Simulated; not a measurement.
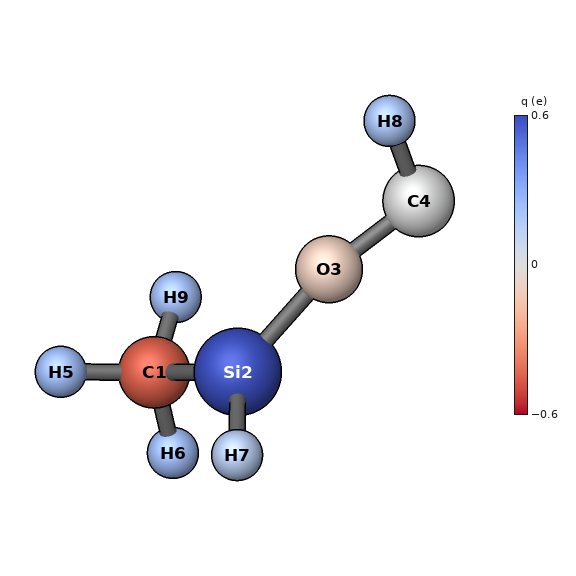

Atoms are coloured by their Mulliken charges. The species has charge +1 and is a spin singlet. Computed geometry: PBE0-D4/def2-TZVP optimisation. No frequency run is at hand to confirm it as a minimum. Level of theory: RKS PBE0-D4/def2-TZVP.

Q: Which atom carries the highest charge (most positive or least negative)?

A: Si2 (0.58 e).

Q: And the lowest?

A: C1 (−0.44 e).

Give the Mulliken charges atom by atom.

```csv
atom,value (e)
C1,−0.44
Si2,0.58
O3,−0.09
C4,0.00
H5,0.22
H6,0.22
H7,0.13
H8,0.18
H9,0.21
```

Mulliken values depend strongly on the basis set and can even reverse the polarity of a bond.

The PBE0-D4/def2-TZVP run behind this (9 atoms in its input) took 34 s on 2 threads of AMD EPYC 9R45. The host was shared with other jobs. The program was a development build.
